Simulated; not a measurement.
# Relaxation around Cl on the N site in BN

Cl on the N site in BN, a crystal with space group F4̄3m: neutral, in a supercell of 128 atoms. The atoms were relaxed with r²SCAN.

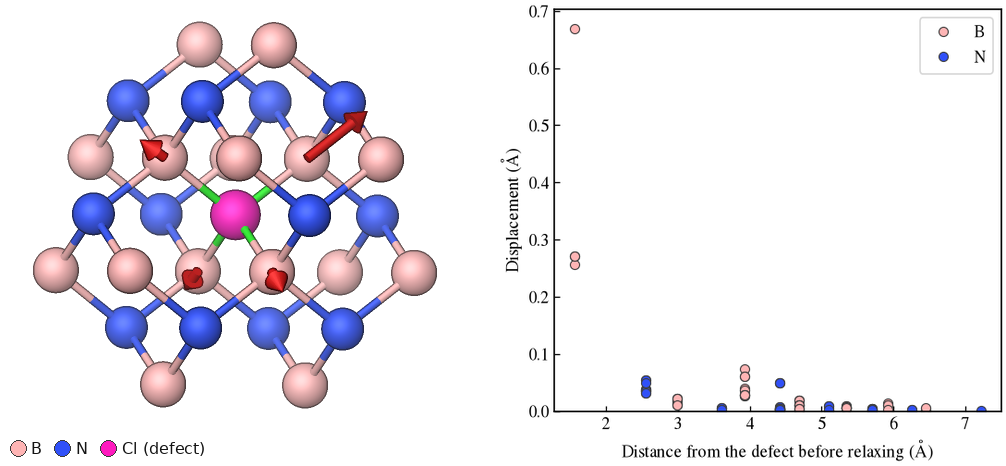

Left: the surroundings of the defect before relaxing, with arrows 2 times as long as the displacements. Right: how far each other atom moves.

The nearest neighbours of the Cl atom are four B. Their distance from it grows from 1.56 to 1.93 Å on average. They don't all do so alike: afterwards they lie between 1.84 and 2.20 Å away. The largest displacement of another atom is 0.67 Å; beyond 5.1 Å, half the shortest distance between a defect and its periodic image, no atom moves by more than 0.02 Å.

Run time: 9.9 min on 4 threads of Arm Neoverse V1, shared host (relaxation of atoms, r2SCAN, B64N63Cl, 128 atoms, k-mesh 1×1×1, cutoff 500 eV).
